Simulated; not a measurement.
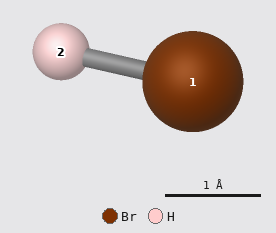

HBr, before the relaxation. The picture is a ball-and-stick view, seen at a tilt.

Level of theory: RKS PBE0-D4/def2-TZVP.

The input:
```yaml
crystal:
  periodic: [false, false, false]
  atoms:
    - {symbol: Br, position_ang: [-1.165024, -0.520173, -2.796659]}
    - {symbol: H, position_ang: [-0.273280, -0.209740, -1.628230]}
basis:
  gaussian: {orbitals: def2-TZVP}
hamiltonian: {xc: pbe0, dispersion: d4}
relax: {f_tol: 0.005, max_steps: 200}
```

Command:
```bash
dft run in.yaml --threads 4 --pin off --events-out ev --progress --plain --max-ram 9574MiB
```

Predict the outcome.

The largest moves after the best rigid fit, 0.041 Å, are those of Br1 and H2. Largest moves by element: Br 0.041 Å, H 0.041 Å. Among the contacts that change: Br1–H2 1.502 → 1.421 Å. Over 3 geometry steps the energy falls by 0.076 eV. The largest force component goes from 1.4 to under 0.0001 eV/Å. The run took 0.85 s on 4 threads of Intel Xeon 6975P-C (shared host).

History of the run:

| step | E − E(0), eV | largest force component, eV/Å |
| --- | --- | --- |
| 0 | 0.0000 | 1.3530 |
| 1 | -0.0757 | 0.1056 |
| 2 | -0.0761 | 0.0061 |
| 3 | -0.0761 | 0.0000 |

The structure at the end:

```xyz
2

Br   -1.1408   -0.5117   -2.7649
H    -0.2975   -0.2182   -1.6600
```
